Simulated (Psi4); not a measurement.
## PH$_{3}$O$_{4}$: single-point calculation

The run: single-point calculation of PH$_{3}$O$_{4}$. Method and program: MP2/def2-TZVPP, RHF (Psi4 1.11).

The geometry comes from this level: PBE0-D4/def2-TZVP.

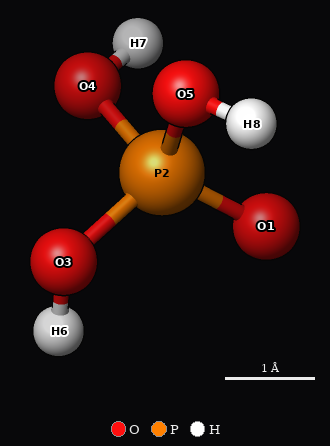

Fig. 1: The structure (ball-and-stick view, seen at a tilt; atoms are numbered from 1 in the order of the input). Bond lengths as drawn: H–O 0.96 Å and O–P 1.46 to 1.58 Å.

### Input file (h3o4p.in)
```
memory 1600 mb

molecule {
  0 1
  O     -1.271500     0.446400     0.873000
  P     -0.114800     0.040000     0.079100
  O      1.241300    -0.151600     0.874100
  O      0.314200     1.029700    -1.080300
  O     -0.249400    -1.338000    -0.689400
  H      1.312600     0.470000     1.605800
  H     -0.448700     1.471000    -1.468000
  H     -0.783700    -1.967500    -0.194200
  symmetry c1
}

set globals {
  basis def2-TZVPP
  scf_type df
  num_frozen_docc 9
  scf_initial_accelerator none
}

e, wfn = energy('mp2', return_wfn=True)
print_variables()
```

Machine: 1 thread of Intel Xeon (Granite Rapids), 128 GiB of memory available, shared host.

Run as:
```bash
psi4 h3o4p.in h3o4p.out -n 1
```

### The program's output
```
Psi4 1.11 release

   => Loading Basis Set <=

    Name: DEF2-TZVPP
    Role: ORBITAL
    Keyword: BASIS

         ---------------------------------------------------------
                                   SCF
                              RHF Reference
                        1 Threads,   1525 MiB Core
         ---------------------------------------------------------

  ==> Geometry <==

    Molecular point group: c1
    Full point group: C1

    Geometry (in Angstrom), charge = 0, multiplicity = 1:

       Center              X                  Y                   Z               Mass
    ------------   -----------------  -----------------  -----------------  -----------------
         O           -1.241681375447     0.436231155974     0.852263497175    15.994914619570
         P           -0.084981375447     0.029831155974     0.058363497175    30.973761998420
         O            1.271118624553    -0.161768844026     0.853363497175    15.994914619570
         O            0.344018624553     1.019531155974    -1.101036502825    15.994914619570
         O           -0.219581375447    -1.348168844026    -0.710136502825    15.994914619570
         H            1.342418624553     0.459831155974     1.585063497175     1.007825032230
         H           -0.418881375447     1.460831155974    -1.488736502825     1.007825032230
         H           -0.753881375447    -1.977668844026    -0.214936502825     1.007825032230

  Running in c1 symmetry.

  Rotational constants: A =      0.15209  B =      0.15097  C =      0.15094 [cm^-1]
  Rotational constants: A =   4559.58031  B =   4526.10948  C =   4525.04817 [MHz]
  Nuclear repulsion =  282.030230564181409

  Charge       = 0
  Multiplicity = 1
  Electrons    = 50
  Nalpha       = 25
  Nbeta        = 25

  ==> Algorithm <==

  SCF Algorithm Type is DF.
  DIIS enabled.
  MOM disabled.
  Fractional occupation disabled.
  Guess Type is SAD.
  Energy threshold   = 1.00e-08
  Density threshold  = 1.00e-08
  Integral threshold = 1.00e-12

  ==> Primary Basis <==

  Basis Set: DEF2-TZVPP
    Blend: DEF2-TZVPP
    Number of shells: 76
    Number of basis functions: 208
    Number of Cartesian functions: 237
    Spherical Harmonics?: true
    Max angular momentum: 3

   => Loading Basis Set <=

    Name: (DEF2-TZVPP AUX)
    Role: JKFIT
    Keyword: DF_BASIS_SCF

  ==> Integral Setup <==

  DFHelper Memory: AOs need 0.166 GiB; user supplied 1.118 GiB.
  SCF_SUBTYPE=INCORE selected. In-core MEM_DF algorithm will be used.
  Using in-core AOs.

  ==> MemDFJK: Density-Fitted J/K Matrices <==

    J tasked:                   Yes
    K tasked:                   Yes
    wK tasked:                   No
    Memory [MiB]:              1144
    Algorithm:                 Core
    Schwarz Cutoff:           1E-12
    Mask sparsity (%):       1.9554
    Fitting Condition:        1E-10

   => Auxiliary Basis Set <=

  Basis Set: (DEF2-TZVPP AUX)
    Blend: DEF2-UNIVERSAL-JKFIT
    Number of shells: 156
    Number of basis functions: 490
    Number of Cartesian functions: 587
    Spherical Harmonics?: true
    Max angular momentum: 4

  Minimum eigenvalue in the overlap matrix is 1.0875954396E-03.
  Reciprocal condition number of the overlap matrix is 1.7760303477E-04.
    Using symmetric orthogonalization.

  ==> Pre-Iterations <==

  SCF Guess: Superposition of Atomic Densities via on-the-fly atomic UHF (no occupation information).

   -------------------------
    Irrep   Nso     Nmo
   -------------------------
     A        208     208
   -------------------------
    Total     208     208
   -------------------------

  ==> Iterations <==

                           Total Energy        Delta E     RMS |[F,P]|

   @DF-RHF iter SAD:  -641.58814153179958   -6.41588e+02   0.00000e+00
   @DF-RHF iter   1:  -642.01890498553018   -4.30763e-01   3.77930e-03 DIIS
   @DF-RHF iter   2:  -642.16784161878923   -1.48937e-01   2.35707e-03 DIIS
   @DF-RHF iter   3:  -642.24229879361724   -7.44572e-02   2.39245e-04 DIIS
   @DF-RHF iter   4:  -642.24351243316073   -1.21364e-03   1.05498e-04 DIIS
   @DF-RHF iter   5:  -642.24371992813781   -2.07495e-04   2.86405e-05 DIIS
   @DF-RHF iter   6:  -642.24373839889574   -1.84708e-05   6.05138e-06 DIIS
   @DF-RHF iter   7:  -642.24374001490219   -1.61601e-06   1.35093e-06 DIIS
   @DF-RHF iter   8:  -642.24374009265898   -7.77568e-08   3.79970e-07 DIIS
   @DF-RHF iter   9:  -642.24374009877033   -6.11135e-09   8.91519e-08 DIIS
   @DF-RHF iter  10:  -642.24374009918188   -4.11546e-10   2.11537e-08 DIIS
   @DF-RHF iter  11:  -642.24374009920780   -2.59206e-11   5.48234e-09 DIIS
  Energy and wave function converged.

  ==> Post-Iterations <==

    Orbital Energies [Eh]
    ---------------------

    Doubly Occupied:

       1A    -80.095481     2A    -20.608998     3A    -20.608990
       4A    -20.608969     5A    -20.517823     6A     -7.616815
       7A     -5.515602     8A     -5.515601     9A     -5.514767
      10A     -1.469871    11A     -1.396767    12A     -1.396735
      13A     -1.308072    14A     -0.878582    15A     -0.758751
      16A     -0.758616    17A     -0.690753    18A     -0.643070
      19A     -0.643012    20A     -0.585085    21A     -0.584970
      22A     -0.566615    23A     -0.542400    24A     -0.478294
      25A     -0.478281

    Virtual:

      26A      0.112201    27A      0.149938    28A      0.149966
      29A      0.260958    30A      0.284143    31A      0.284197
      32A      0.317225    33A      0.390993    34A      0.390999
      35A      0.410661    36A      0.460028    37A      0.496342
      38A      0.496412    39A      0.551646    40A      0.551811
      41A      0.556920    42A      0.605842    43A      0.606641
      44A      0.606707    45A      0.652197    46A      0.652373
      47A      0.675181    48A      0.676346    49A      0.676448
      50A      0.687886    51A      0.747819    52A      0.775909
      53A      0.775960    54A      0.878544    55A      0.879477
      56A      0.880203    57A      0.944198    58A      0.944296
      59A      0.974033    60A      1.017022    61A      1.017352
      62A      1.046271    63A      1.087046    64A      1.178563
      65A      1.178639    66A      1.185671    67A      1.379239
      68A      1.379358    69A      1.413976    70A      1.472153
      71A      1.472468    72A      1.523668    73A      1.567624
      74A      1.572313    75A      1.572671    76A      1.669809
      77A      1.670093    78A      1.761621    79A      1.761767
      80A      1.809781    81A      1.937686    82A      1.938259
      83A      1.955755    84A      2.041754    85A      2.042450
      86A      2.080051    87A      2.100583    88A      2.134084
      89A      2.134122    90A      2.197243    91A      2.197433
      92A      2.266221    93A      2.314319    94A      2.314405
      95A      2.344063    96A      2.435749    97A      2.438007
      98A      2.438324    99A      2.463954   100A      2.530154
     101A      2.530256   102A      2.614131   103A      2.620151
     104A      2.620250   105A      2.768368   106A      2.875460
     107A      2.875947   108A      3.132680   109A      3.172967
     110A      3.173281   111A      3.277947   112A      3.278521
     113A      3.309048   114A      3.382670   115A      3.382883
     116A      3.430945   117A      3.501913   118A      3.572808
     119A      3.585278   120A      3.585740   121A      3.614405
     122A      3.614710   123A      3.654750   124A      3.655004
     125A      3.664250   126A      3.793498   127A      3.919463
     128A      3.919741   129A      3.949455   130A      4.045554
     131A      4.045694   132A      4.150671   133A      4.235785
     134A      4.236017   135A      4.315586   136A      4.315825
     137A      4.351275   138A      4.387688   139A      4.424294
     140A      4.467812   141A      4.467855   142A      4.607654
     143A      4.639602   144A      4.640040   145A      5.200873
     146A      5.247028   147A      5.247345   148A      5.481713
     149A      5.482032   150A      5.578009   151A      5.578070
     152A      5.584272   153A      5.608326   154A      5.647749
     155A      5.656664   156A      5.657194   157A      5.745951
     158A      5.746005   159A      5.784779   160A      5.850478
     161A      5.863936   162A      5.864536   163A      5.912898
     164A      6.026572   165A      6.026922   166A      6.058121
     167A      6.558580   168A      6.558744   169A      6.788113
     170A      6.851226   171A      6.851354   172A      6.906654
     173A      6.906815   174A      6.939570   175A      6.966222
     176A      6.966396   177A      6.973094   178A      6.994135
     179A      6.994408   180A      7.035024   181A      7.042499
     182A      7.042602   183A      7.100608   184A      7.136401
     185A      7.136577   186A      7.284198   187A      7.308018
     188A      7.308277   189A      7.317332   190A      7.345771
     191A      7.345964   192A      7.481031   193A      7.589410
     194A      7.589608   195A      7.748607   196A      7.800407
     197A      7.801235   198A      7.829218   199A      7.835050
     200A      7.835320   201A      8.998027   202A      8.998522
     203A      9.274274   204A     17.841874   205A     45.243711
     206A     45.287866   207A     45.288080   208A     45.386345

    Final Occupation by Irrep:
              A
    DOCC [    25 ]
    NA   [    25 ]
    NB   [    25 ]

  @DF-RHF Final Energy:  -642.24374009920780

   => Energetics <=

    Nuclear Repulsion Energy =            282.0302305641814087
    One-Electron Energy =               -1448.9820984623888762
    Two-Electron Energy =                 524.7081277989996124
    Total Energy =                       -642.2437400992077983

Computation Completed

Properties will be evaluated at   0.000000,   0.000000,   0.000000 [a0]

Properties computed using the SCF density matrix

 Multipole Moments:

 ------------------------------------------------------------------------------------
     Multipole            Electronic (a.u.)      Nuclear  (a.u.)        Total (a.u.)
 ------------------------------------------------------------------------------------

 L = 1.  Multiply by 2.5417464519 to convert [e a0] to [Debye]
 Dipole X            :         -0.0961771            0.2379755            0.1417985
 Dipole Y            :          0.0330444           -0.0811490           -0.0481046
 Dipole Z            :          0.0666005           -0.1653985           -0.0987980
 Magnitude           :                                                    0.1793932

 ------------------------------------------------------------------------------------

	total time  =          2 seconds =       0.03 minutes

  //>>>>>>>>>>>>>>>>>>>>>>>>>>>>>>>>>>>//
  //               DFMP2               //
  //<<<<<<<<<<<<<<<<<<<<<<<<<<<<<<<<<<<//

   => Loading Basis Set <=

    Name: (DEF2-TZVPP AUX)
    Role: RIFIT
    Keyword: DF_BASIS_MP2

	 --------------------------------------------------------
	                          DF-MP2
	      2nd-Order Density-Fitted Moller-Plesset Theory
	              RMP2 Wavefunction,   1 Threads

	 --------------------------------------------------------

   => Auxiliary Basis Set <=

  Basis Set: (DEF2-TZVPP AUX)
    Blend: DEF2-TZVPP-RI
    Number of shells: 151
    Number of basis functions: 517
    Number of Cartesian functions: 642
    Spherical Harmonics?: true
    Max angular momentum: 4

	 --------------------------------------------------------
	                 NBF =   208, NAUX =   517
	 --------------------------------------------------------
	   CLASS    FOCC     OCC    AOCC    AVIR     VIR    FVIR
	   PAIRS       9      25      16     183     183       0
	 --------------------------------------------------------

	-----------------------------------------------------------
	 ==================> DF-MP2 Energies <====================
	-----------------------------------------------------------
	 Reference Energy          =    -642.2437400992077983 [Eh]
	 Singles Energy            =      -0.0000000000000000 [Eh]
	 Same-Spin Energy          =      -0.2879884129185891 [Eh]
	 Opposite-Spin Energy      =      -0.8114136498181651 [Eh]
	 Correlation Energy        =      -1.0994020627367542 [Eh]
	 Total Energy              =    -643.3431421619445700 [Eh]
	-----------------------------------------------------------
	 ================> DF-SCS-MP2 Energies <==================
	-----------------------------------------------------------
	 SCS Same-Spin Scale       =       0.3333333333333333 [-]
	 SCS Opposite-Spin Scale   =       1.2000000000000000 [-]
	 SCS Same-Spin Energy      =      -0.0959961376395297 [Eh]
	 SCS Opposite-Spin Energy  =      -0.9736963797817981 [Eh]
	 SCS Correlation Energy    =      -1.0696925174213279 [Eh]
	 SCS Total Energy          =    -643.3134326166291430 [Eh]
	-----------------------------------------------------------

	total time  =          1 seconds =       0.02 minutes

  Variable Map:
  ----------------------------------------------------------------------------
  "CURRENT CORRELATION ENERGY"           =>      -1.099402062737
  "CURRENT ENERGY"                       =>    -643.343142161945
  "CURRENT REFERENCE ENERGY"             =>    -642.243740099208
  "CUSTOM SCS-MP2 CORRELATION ENERGY"    =>      -1.069692517421
  "CUSTOM SCS-MP2 TOTAL ENERGY"          =>    -643.313432616629
  "DD SOLVATION ENERGY"                  =>       0.000000000000
  "HF KINETIC ENERGY"                    =>     641.784572124254
  "HF POTENTIAL ENERGY"                  =>   -1284.028312223461
  "HF TOTAL ENERGY"                      =>    -642.243740099208
  "HF VIRIAL RATIO"                      =>       2.000715454991
  "MP2 CORRELATION ENERGY"               =>      -1.099402062737
  "MP2 DOUBLES ENERGY"                   =>      -1.099402062737
  "MP2 OPPOSITE-SPIN CORRELATION ENERGY" =>      -0.811413649818
  "MP2 SAME-SPIN CORRELATION ENERGY"     =>      -0.287988412919
  "MP2 SINGLES ENERGY"                   =>      -0.000000000000
  "MP2 TOTAL ENERGY"                     =>    -643.343142161945
  "NUCLEAR REPULSION ENERGY"             =>     282.030230564181
  "ONE-ELECTRON ENERGY"                  =>   -1448.982098462389
  "PCM POLARIZATION ENERGY"              =>       0.000000000000
  "PE ENERGY"                            =>       0.000000000000
  "SCF ITERATION ENERGY"                 =>    -642.243740099208
  "SCF ITERATIONS"                       =>      11.000000000000
  "SCF TOTAL ENERGY"                     =>    -642.243740099208
  "SCS-MP2 CORRELATION ENERGY"           =>      -1.069692517421
  "SCS-MP2 TOTAL ENERGY"                 =>    -643.313432616629
  "TWO-ELECTRON ENERGY"                  =>     524.708127799000

  Array Variable Map:
  ----------------------------------------------------------------------------
  "CURRENT DIPOLE"                       =>       0.141798475182 ... -0.098798008105 1 by 3
  "SCF DIPOLE"                           =>       0.141798475182 ... -0.098798008105 1 by 3
  "SCF TOTAL ENERGIES"                   =>    -641.588141531800 ... -642.243740099208 1 by 12

    Psi4 run time: 0:00:03.20
```

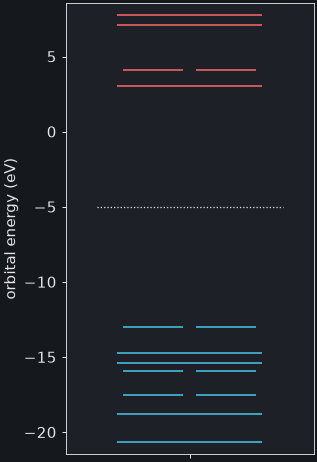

Fig. 2: Orbital energies near the frontier (SCF reference); the dotted line parts filled from empty levels, and levels within 0.02 eV of each other stand side by side. Highest filled −13.01 eV, lowest empty 3.05 eV, 16.06 eV apart.

### Summary

| quantity | value |
| --- | --- |
| outcome | converged |
| total energy | −643.343142 hartree |
| SCF energy | −642.243740 hartree |
| MP2 energy | −643.343142 hartree |
| correlation energy | −1.099402 hartree |
| basis functions | 208 |
| HOMO of the SCF reference | −13.01 eV |
| LUMO of the SCF reference | 3.05 eV |
| wall time | 4.2 s |
| peak memory | 0.4 GiB |
